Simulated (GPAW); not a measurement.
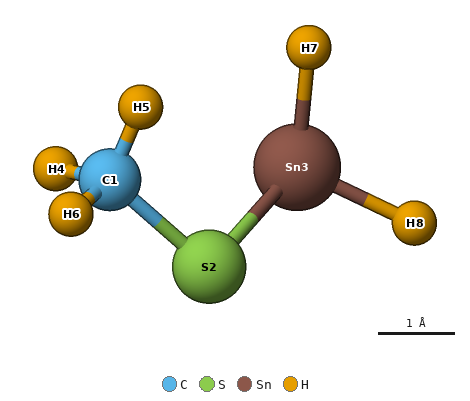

**Figure 1.** The input geometry (ball-and-stick view, seen at a tilt; atoms are numbered from 1 in the order of the input). Sticks mark near contacts.

CH₅SSn: property calculation (part 1 of 2)

System: CH₅SSn, multiplicity 2, SMILES C[S][SnH2].
Method: C09-vdW/sz(dzp), UKS, scalar-relativistic datasets (GPAW 26.7.0).

The geometry comes from this level: PBE0-D4/def2-TZVP.

The input (run.py):
```python
import numpy as np
from ase.io import read
from ase.units import Debye
from gpaw import GPAW

# Geometry
system = read('gs.xyz')
system.center(vacuum=5.0)
system.set_initial_magnetic_moments([0.333333, 0.333333, 0.333333, 0.0, 0.0, 0.0, 0.0, 0.0])

# GPAW settings
gpaw_calc = GPAW(mode='lcao',
                 basis='sz(dzp)',
                 h=0.22,
                 xc={'name': 'C09-vdW', 'backend': 'libvdwxc'},
                 occupations={'name': 'marzari-vanderbilt', 'width': 0.1, 'fixmagmom': True},
                 convergence={'energy': 1e-06, 'eigenstates': 1e-10},
                 maxiter=60,
                 symmetry='off',
                 txt='-')
system.calc = gpaw_calc

energy = system.get_potential_energy()
print(f'Energy: {energy:.5f} eV')
forces = system.get_forces()
print('Forces (eV/Ang)')
for symbol, f in zip(system.symbols, forces):
    print(f'{symbol:2} {f[0]:9.4f} {f[1]:9.4f} {f[2]:9.4f}')
dipole = system.get_dipole_moment() / Debye
print(f'Dipole                  {np.linalg.norm(dipole):.3f} D')
print('Moments:', system.get_magnetic_moments().round(3))
```

File gs.xyz:
```
8

C     -0.678900     1.155500    -0.442600
S     -0.981300    -0.130400     0.801600
Sn     0.670700    -1.758700     0.179000
H     -0.974000     0.820200    -1.436400
H      0.366100     1.464800    -0.450200
H     -1.296800     2.009800    -0.165400
H      2.127300    -0.872500    -0.120900
H      0.859000    -2.745600     1.579100
```

Run on 1 thread of Arm Neoverse V1, 24 GiB of memory available, shared host.

Command:
```bash
python3 run.py
```

Log:
```
__  _  _
 | _ |_)|_||  |
 |__||  | ||/\| - 26.7.0

units:  Angstrom and eV
cores:  1
OpenMP: False

Versions:
  Python: 3.12.14
  ASE:    3.29.0
  Numpy:  2.5.5
  Scipy:  1.18.1
  Libxc:  7.0.0

        _gpaw.cpython-312-aarch64-linux-gnu.so

Input parameters:
  mode=LCAO(),
  basis={'default': 'sz(dzp)'},
  convergence={'energy': 1e-06, 'eigenstates': 1e-10},
  h=0.22,
  maxiter=60,
  occupations=Occupations(name='marzari-vanderbilt', width=0.1, fixmagmom=True),
  symmetry=Symmetry(point_group=False, time_reversal=False),
  xc=XC(name='C09-vdW', backend='libvdwxc')
          .--------------------------------.
         /|                                |
        / |                                |
       /  |                                |
      /   |                                |
     /    |                                |
    /     |                                |
   /      |                                |
  /       |                                |
 *        |                                |
 |        |                                |
 |        |        S                       |
 |        |         C HH                   |
 |        |           Sn  H                |
 |        |        H                       |
 |        |                                |
 |        .--------------------------------.
 |       /                                /
 |      /                                /
 |     /                                /
 |    /                                /
 |   /                                /
 |  /                                /
 | /                                /
 |/                                /
 *--------------------------------*

Atoms  # Å, Bohr magnetons
|   | symbol |        x |        y |        z |    initial magnetic moments |
|---|--------|----------|----------|----------|-----------------------------|
| 0 |      C | 5.617900 | 8.901100 | 5.993800 | ( 0.0000,  0.0000,  0.3333) |
| 1 |      S | 5.315500 | 7.615200 | 7.238000 | ( 0.0000,  0.0000,  0.3333) |
| 2 |     Sn | 6.967500 | 5.986900 | 6.615400 | ( 0.0000,  0.0000,  0.3333) |
| 3 |      H | 5.322800 | 8.565800 | 5.000000 | ( 0.0000,  0.0000,  0.0000) |
| 4 |      H | 6.662900 | 9.210400 | 5.986200 | ( 0.0000,  0.0000,  0.0000) |
| 5 |      H | 5.000000 | 9.755400 | 6.271000 | ( 0.0000,  0.0000,  0.0000) |
| 6 |      H | 8.424100 | 6.873100 | 6.315500 | ( 0.0000,  0.0000,  0.0000) |
| 7 |      H | 7.155800 | 5.000000 | 8.015500 | ( 0.0000,  0.0000,  0.0000) |

Unit cell  # Å
| periodic |         x |         y |         z |   lengths |    angles |
|----------|-----------|-----------|-----------|-----------|-----------|
|       no | 13.424100 |  0.000000 |  0.000000 | 13.424100 | 90.000000 |
|       no |  0.000000 | 14.755400 |  0.000000 | 14.755400 | 90.000000 |
|       no |  0.000000 |  0.000000 | 13.015500 | 13.015500 | 90.000000 |

Number of symmetries: 1
Symmetry operations  # r_c * U_cc + t_c -> r_c
|   | kind |            matrix            |
|---|------|------------------------------|
| 0 |  E   |  1, 0, 0,  0, 1, 0,  0, 0, 1 |

BZ-sampling:
  Number of BZ points: 1
  Number of IBZ points: 1

  Monkhorst-Pack size: [1, 1, 1]
  Monkhorst-Pack shift: [0, 0, 0]

K-points  # in reciprocal-cell coordinates
|   |                                coordinates |     weight |
|---|--------------------------------------------|------------|
| 0 | (  0.00000000,   0.00000000,   0.00000000) | 1.00000000 |

basis functions: 22
Spin-components: 2 (collinear spins)
Bands:           22
Projectors:      31
Spin-degeneracy: 1
Datatype:        <class 'float'>

  Storage: CPU
  Wave functions: 7_744 bytes (7_744 per core)

Parallelization:
  kpt:    1
  domain: 1
  band:   1

Density:
  Valence electrons: 29.0
  Components: 2
  Grid points: [60 68 60]
  Charge: 0.0  # |e|

Potential:
  Grid points: [60 68 60]

species:
  C:
    name:    Carbon
    Z:       6.0
    valence: 4
    core:    2
    charge:  0.0  # [|e|]
    file:    C.PBE.gz
    compensation charges:
      type: gauss
      rc: 0.20  # [Å]
      lmax: 2
    cutoffs:
      filter: 1.14  # [Å]
      core: 1.14  # [Å]
    projectors
    | kind |    occ | energy [eV] | rcut [Å] |
    |------|--------|-------------|----------|
    |   2s |  2.000 |     -13.751 |    0.635 |
    |   2p |  2.000 |      -5.284 |    0.635 |
    |    s |        |      13.461 |    0.635 |
    |    p |        |      21.927 |    0.635 |
    |    d |        |       0.000 |    0.635 |

    LCAO basis set for C:
      Name: sz(dzp)
      File: C.dzp.basis.gz
      Number of radial functions: 2
      Number of spherical harmonics: 4
        l=0, rc=5.5469 Bohr: 2s-sz confined orbital
        l=1, rc=6.6719 Bohr: 2p-sz confined orbital
      Number of RI-basis functions 0

  S:
    name:    Sulfur
    Z:       16.0
    valence: 6
    core:    10
    charge:  0.0  # [|e|]
    file:    S.PBE.gz
    compensation charges:
      type: gauss
      rc: 0.24  # [Å]
      lmax: 2
    cutoffs:
      filter: 1.77  # [Å]
      core: 1.66  # [Å]
    projectors
    | kind |    occ | energy [eV] | rcut [Å] |
    |------|--------|-------------|----------|
    |   3s |  2.000 |     -17.254 |    0.974 |
    |   3p |  4.000 |      -7.008 |    0.979 |
    |    s |        |       9.957 |    0.974 |
    |    p |        |      20.203 |    0.979 |
    |    d |        |       0.000 |    0.900 |

    LCAO basis set for S:
      Name: sz(dzp)
      File: S.dzp.basis.gz
      Number of radial functions: 2
      Number of spherical harmonics: 4
        l=0, rc=5.5156 Bohr: 3s-sz confined orbital
        l=1, rc=6.9375 Bohr: 3p-sz confined orbital
      Number of RI-basis functions 0

  Sn:
    name:    Tin
    Z:       50.0
    valence: 14
    core:    36
    charge:  0.0  # [|e|]
    file:    Sn.PBE.gz
    compensation charges:
      type: gauss
      rc: 0.38  # [Å]
      lmax: 2
    cutoffs:
      filter: 2.23  # [Å]
      core: 2.35  # [Å]
    projectors
    | kind |    occ | energy [eV] | rcut [Å] |
    |------|--------|-------------|----------|
    |   5s |  2.000 |     -10.538 |    1.201 |
    |   5p |  2.000 |      -3.696 |    1.270 |
    |   4d | 10.000 |     -25.845 |    1.185 |
    |    s |        |      16.674 |    1.201 |
    |    p |        |      23.515 |    1.270 |
    |    d |        |       1.367 |    1.185 |

    LCAO basis set for Sn:
      Name: sz(dzp)
      File: Sn.dzp.basis.gz
      Number of radial functions: 3
      Number of spherical harmonics: 9
        l=0, rc=7.1250 Bohr: 5s-sz confined orbital
        l=1, rc=9.5469 Bohr: 5p-sz confined orbital
        l=2, rc=4.0625 Bohr: 4d-sz confined orbital
      Number of RI-basis functions 0

  H:
    name:    Hydrogen
    Z:       1.0
    valence: 1
    core:    0
    charge:  0.0  # [|e|]
    file:    H.PBE.gz
    compensation charges:
      type: gauss
      rc: 0.15  # [Å]
      lmax: 2
    cutoffs:
      filter: 0.85  # [Å]
      core: 0.53  # [Å]
    projectors
    | kind |    occ | energy [eV] | rcut [Å] |
    |------|--------|-------------|----------|
    |   1s |  1.000 |      -6.494 |    0.476 |
    |    s |        |      20.717 |    0.476 |
    |    p |        |       0.000 |    0.476 |

    LCAO basis set for H:
      Name: sz(dzp)
      File: H.dzp.basis.gz
      Number of radial functions: 1
      Number of spherical harmonics: 1
        l=0, rc=6.4219 Bohr: 1s-sz confined orbital
      Number of RI-basis functions 0

Reference energy: -179958.392131  # eV

eigensolver:
  <gpaw.new.lcao.eigensolver.LCAOEigensolver object at 0xf496385d8e30>
density mixing:
  MSR1-Mixer
  Pratt-step length: 0.05
  Maximum mixing coefficient: 0.75
  Old densities: 10
  SVD Regularization: 0.005
  Good broyden scale: 1.0
  Trust region scale: 1.0
  Backstep threshold: 4.0
  History deletion threshold: 6.0
  Fourier metric: weight=20.0, sigma=0.015

occupation numbers:
  Fixed magnetic moment: 1.000
  Marzari-Vanderbilt:
    width: 0.1000  # eV

FastPoissonSolver using
    Stencil: 6*3+1=19 point O(h^6) finite-difference Laplacian
    FFT axes: []
    FST axes: [np.int64(0), np.int64(2), np.int64(1)]

xc functional:
  name: vdW-C09 with libvdwxc
  Mode: serial
  Semilocal: GGA_X_C09X+LDA_C_PW with 2 nearest neighbor stencil
  Corresponding non-local functional: vdW-DF
  Local blocksize: 120 x 136 x 120
  PAW datasets: PBE
interpolation: tri-quintic # 5. degree polynomial

          .--------------------------------.
         /|                                |
        / |                                |
       /  |                                |
      /   |                                |
     /    |                                |
    /     |                                |
   /      |                                |
  /       |                                |
 *        |                                |
 |        |                                |
 |        |        S                       |
 |        |         C HH                   |
 |        |           Sn  H                |
 |        |        H                       |
 |        |                                |
 |        .--------------------------------.
 |       /                                /
 |      /                                /
 |     /                                /
 |    /                                /
 |   /                                /
 |  /                                /
 | /                                /
 |/                                /
 *--------------------------------*
```

Cost: the GPAW run behind this (8 atoms in its input) took 46 s (wall time) on one thread of Arm Neoverse V1. The machine was shared with other jobs, which can slow a run.
